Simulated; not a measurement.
# Ge2MoN4 (monolayer): band edges against the vacuum level, part 2 of 2

Wanted: ionisation potential and electron affinity of Ge2MoN4 (monolayer) from density functionals and G0W0.

Density functionals and G0W0, plane waves, PAW, Coulomb interaction cut off across the vacuum. Known limits of the many-body steps: not at the basis limit; coarse mesh for a sheet; no spin-orbit coupling.

So far. Step 5 (G0W0@LDA, 87 bands, 6×6×1 mesh): The gap on the mesh goes from 1.02 eV to 1.78 eV, a correction of +0.75 eV. The program marks an edge row as in doubt. Between the two edge states, bare exchange in place of the xc potential would open the gap by 4.60 eV, and correlation takes back 3.84 eV. Step 6 (G0W0@LDA, 190 bands, 6×6×1 mesh): Against the run with 6×6×1 mesh, 56 empty bands, screening to 19.5 eV, PAW set soft_1 files, the gap moves by −0.05 eV.

## Step 7: G0W0@LDA, 374 bands, 6×6×1 mesh

Level of this step: G0W0 on LDA, plane waves, PAW; PAW set soft_1.

Input file input.yaml:

```yaml
crystal:
  lattice:
    - [2.9743497379, 0.0, 0.0]
    - [-1.4871748689, 2.5758624327, 0.0]
    - [0.0, 0.0, 37.7]
  atoms:
    - { symbol: Mo, position: [0.0, 0.0, 0.5] }
    - { symbol: "N", position: [0.3333333333, 0.6666666667, 0.5317146755] }
    - { symbol: "N", position: [0.3333333333, 0.6666666667, 0.4682853245] }
    - { symbol: Ge, position: [0.3333333333, 0.6666666667, 0.5806690192] }
    - { symbol: Ge, position: [0.3333333333, 0.6666666667, 0.4193309808] }
    - { symbol: "N", position: [0.6666666667, 0.3333333333, 0.5964224723] }
    - { symbol: "N", position: [0.6666666667, 0.3333333333, 0.4035775277] }
  periodic: [true, true, false]
kpoints:
  mp_grid: { grid: [6, 6, 1] }
hamiltonian:
  xc: lda
  pseudopotentials: { kind: paw, paw: { folder: soft_1 }, xc_functional: pbe }
scf:
  occupations: { method: fixed }
  convergence: { dr2_threshold: 1.0e-10 }
gw:
  n_empty_bands: 343
  ecut_chi: 65.0
  qp_bands: [v2, c2]
  qp_kpoints: band_edges
  screening: { model: contour_deformation }
```

On the command line:

```
$ dft run input.yaml --threads 4 --pin off --max-ram 17510MiB --backend cpu --events-out ev --progress --plain --runs-dir out
```

Numbers of over 12 decimals in the logs are rounded to 6 here.

What it wrote:

```text
[...]
Crystal: 7 atoms, lattice volume = 288.839 Å³
Basis set: ecut = 420 eV, 5513 PW (Γ)
Bands: 38, of which v1, the nominal top of the filled ones, is band 31 counted from 1 (30 counted from 0)
Symmetry: 12 space group operations
[...]
k-points: 7 of 36 (time reversal used)
[...]
1    33     -3.1949   -13.8599    -4.6566   -19.7115  0.7524    -1.9421    -1.9999  root
[...]
6    30     -8.1527   -21.3876     3.6389   -17.4428  0.7316    -8.4600    -8.4586  root
     6    31     -6.4291   -20.6598     0.8650   -20.2328  0.7449    -5.9944    -5.9912  root
     6    32     -4.6961   -17.0088    -3.1973   -21.3226  0.7395    -3.5444    -3.5797  root
     6    33     -2.3247   -15.6733    -5.0862   -21.9760  0.7262    -1.0280    -1.1083  root
[key lines of the parts left out:]
SCF converged after 14 iterations
Free energy (F): -14772.405742 eV
Fermi energy:    -5.717444 eV
```

The job ended after 5.8 min (4 threads of Arm Neoverse N1, shared host; peak memory 3.1 GiB).

Numbers from this step:

- bands summed: 374
- plane waves in the screening matrix: 283
- G0W0 gap on the mesh: 1.700 eV
- k of the valence top: 0, 0, 0
- k of the conduction bottom: 0.3333, 0.3333, 0
- starting gap on the mesh: 1.021 eV
- least direct G0W0 gap on the computed points: 2.412 eV

Against the run with 6×6×1 mesh, 159 empty bands, screening to 39 eV, PAW set soft_1 files, the gap moves by −0.03 eV.

## Step 8: G0W0@LDA, 662 bands, 6×6×1 mesh

Changes to input.yaml since step 7:

```diff
@@ -21,6 +21,5 @@
   occupations: { method: fixed }
-  convergence: { dr2_threshold: 1.0e-10 }
 gw:
-  n_empty_bands: 343
-  ecut_chi: 65.0
+  n_empty_bands: 631
+  ecut_chi: 97.5
   qp_bands: [v2, c2]
```

What it wrote:

```text
[...]
Crystal: 7 atoms, lattice volume = 288.839 Å³
Basis set: ecut = 420 eV, 5513 PW (Γ)
Bands: 38, of which v1, the nominal top of the filled ones, is band 31 counted from 1 (30 counted from 0)
Symmetry: 12 space group operations
[...]
k-points: 7 of 36 (time reversal used)
[...]
1    33     -3.1948   -13.8598    -4.8175   -19.7114  0.7490    -2.1193    -2.1607  root
[...]
6    30     -8.1526   -21.3876     3.4560   -17.4427  0.7284    -8.6468    -8.6415  root
     6    31     -6.4291   -20.6598     0.6446   -20.2328  0.7417    -6.2123    -6.2115  root
     6    32     -4.6960   -17.0088    -3.3897   -21.3226  0.7348    -3.7409    -3.7719  root
     6    33     -2.3246   -15.6733    -5.2719   -21.9759  0.7222    -1.2414    -1.2939  root
[key lines of the parts left out:]
SCF converged after 11 iterations
Free energy (F): -14772.405742 eV
Fermi energy:    -5.717392 eV
```

Elapsed: 22 min, on 4 threads; peak memory 7.1 GiB.

Numbers from this step:

| Property | Result |
| --- | --- |
| bands summed | 662 |
| plane waves in the screening matrix | 679 |
| G0W0 gap on the mesh | 1.716 eV |
| k of the valence top | 0, 0, 0 |
| k of the conduction bottom | 0.3333, 0.3333, 0 |
| starting gap on the mesh | 1.021 eV |
| least direct G0W0 gap on the computed points | 2.440 eV |

Against the run with 6×6×1 mesh, 343 empty bands, screening to 65 eV, PAW set soft_1 files, the gap moves by +0.016 eV.

## Step 9: Edges on one scale

Energies in eV below the vacuum level of the top face. Times are wall times on 4 threads of Arm Neoverse N1, shared host, good to a factor of about two.

```
              level   mesh  ionisation potential  electron affinity  difference     time
                LDA  9×9×1                  5.70               4.69        1.01     19 s
              HSE06  6×6×1                  5.81               4.42        1.39  2.4 min
               PBE0  6×6×1                  6.17               4.12        2.05  2.4 min
 G0W0@LDA, 87 bands  6×6×1                  4.71               2.93        1.78     43 s
G0W0@LDA, 190 bands  6×6×1                  5.01               3.28        1.73     98 s
G0W0@LDA, 374 bands  6×6×1                  5.28               3.58        1.70  5.8 min
G0W0@LDA, 662 bands  6×6×1                  5.49               3.77        1.72   22 min
```

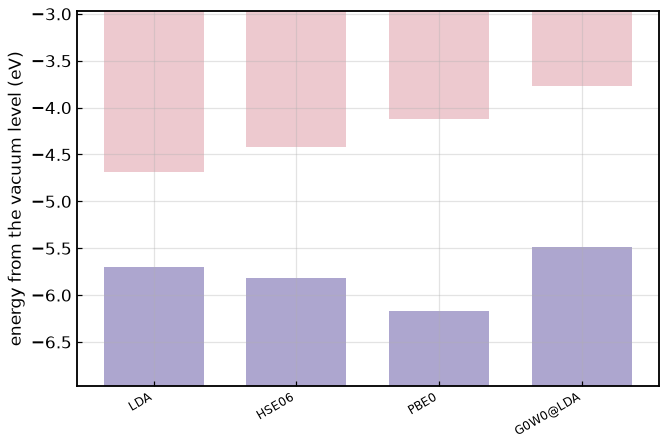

Valence (lower) and conduction (upper) bands against the vacuum level.

## Step 10: What came out

| Quantity | Value |
| --- | --- |
| LDA | IP 5.70 eV, EA 4.69 eV |
| HSE06 | IP 5.81 eV, EA 4.42 eV |
| PBE0 | IP 6.17 eV, EA 4.12 eV |
| G0W0@LDA, 662 bands (short of the band limit) | IP 5.49 eV, EA 3.77 eV |
| estimated G0W0 limit | IP 5.76 eV, EA 4.02 eV |
| known limits | not at the basis limit; coarse mesh for a sheet; no spin-orbit coupling |

What this shows: From 87 to 662 bands the ionisation potential grows by +0.78 eV while the gap changes by −0.06 eV. A line in one over the bands estimates limits of 5.76 eV and 4.02 eV; the pair below gives 5.56 eV for the first, so the estimate is still climbing and is likely low. Absolute G0W0 levels, the valence edge above all, usually converge more slowly with bands than the gap, and all values hold for this one mesh. The mesh in the plane is coarse for a sheet; gap and any exciton binding can still move on denser ones. The many-body steps are scalar-relativistic: spin-orbit coupling is not in them. The program marks a band-edge row as in doubt, so the gap is less sure than its digits.

[Paths, hosts, dates, memory and timing lines, banners, echoed tables and standing remarks are left out of the program output.]

[Logs are printed without paths, hosts, clocks, repeated set-up lines and the standing remarks that a program may print on its own settings, such as how far it seeks lower states.]

[Runs of the session that timed out or met a known fault of the program may be left out.]

[Cells called generated may have been cut or substituted from an entry of the Crystallography Open Database or the Materials Project.]

[Hosts, paths, dates, database ids (printed as entryN), source tags and the programs' standing remarks are cut or masked in the printed files.]
